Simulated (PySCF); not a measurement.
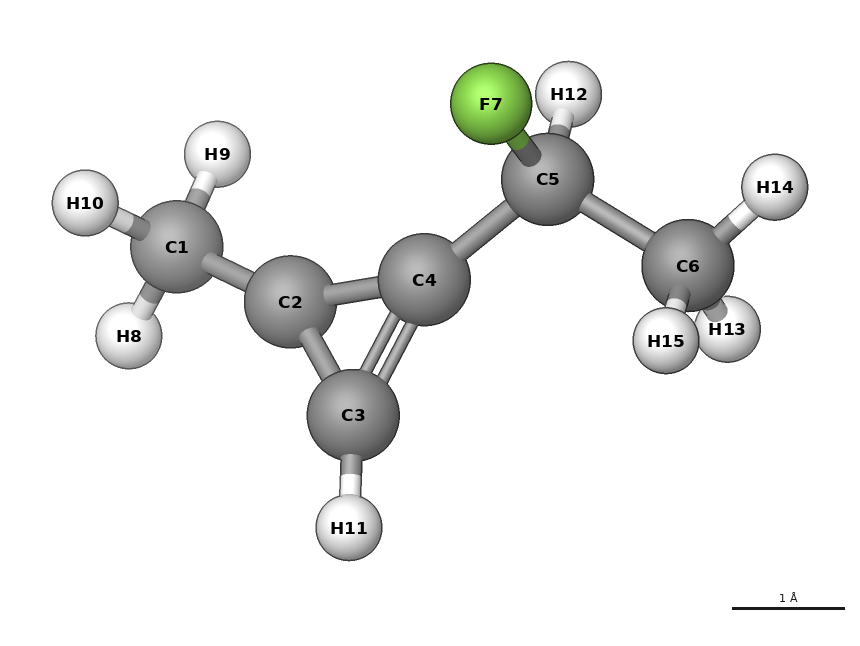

Orthographic view with a scale bar. The species has charge +1 and is a spin singlet. Geometry: an image of a reaction path computed with GFN2-xTB, not a minimum.

Give an XYZ file in the frame of the picture: x to the right, y up, z towards the viewer, origin at the mean of the atomic positions.

```xyz
15
C6H8F
C   -2.29   0.16  -1.44
C   -1.27  -0.34  -0.56
C   -0.71  -1.35   0.20
C   -0.07  -0.14   0.13
C    1.03   0.76   0.56
C    2.28  -0.01   0.93
F    0.52   1.44   1.65
H   -2.72  -0.64  -2.05
H   -1.92   0.98  -2.05
H   -3.11   0.55  -0.82
H   -0.75  -2.35   0.57
H    1.22   1.52  -0.21
H    2.64  -0.58   0.08
H    3.06   0.69   1.23
H    2.09  -0.68   1.77
```

Cost: the PBE0/pcSseg-1 NMR shielding run behind this (15 atoms in its input) took 45 s (wall time) on one thread (processor not recorded).
